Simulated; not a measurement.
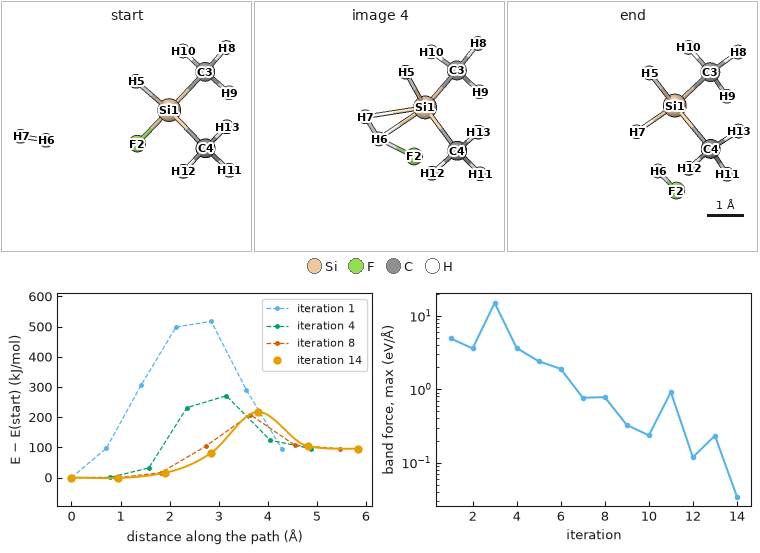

NEB run on C2H9FSi, made up of C$_{2}$H$_{7}$FSi and H2. Images are numbered from 0 (start) to 6 (end). The plot follows the band through its iterations. Style: ball-and-stick. Shown from a free direction.

Computed with an electronic-structure code, RKS PBE0-D4/def2-SVP. Set-up: 5 movable images; climbing image.

> Did the band converge, and can the barrier be trusted?

The run is converged, with reservations. The band converged in 14 iterations. The largest component of the band force went from 4.9 to 0.034 eV/Å. The climbing image converged on the top of the path. The largest force component is 0.96 eV/Å at the start and 0.28 eV/Å at the end; unless such forces sit on atoms held in place, that end is no minimum, and the barrier measured from it can be far off. The first iteration put the highest image at 517.2 kJ/mol. Forward barrier 217.6 kJ/mol, backward barrier 121.9 kJ/mol, with image 4 at the top; the reaction energy is +95.7 kJ/mol. Image 1 lies below both ends, at −1.4 kJ/mol, so an end isn't at the bottom of its valley.

Limits of the set-up: the start holds two separate molecules, 2.6 Å apart at their closest, whose relative position is a soft coordinate.

The run behind this (13 atoms in its input) took 4 min of wall time on 4 threads of AMD EPYC. The command was `dft run in.yaml --threads 4 --pin off --events-out ev --progress --plain --max-ram 9574MiB`. The host was shared, and the program was a development build.
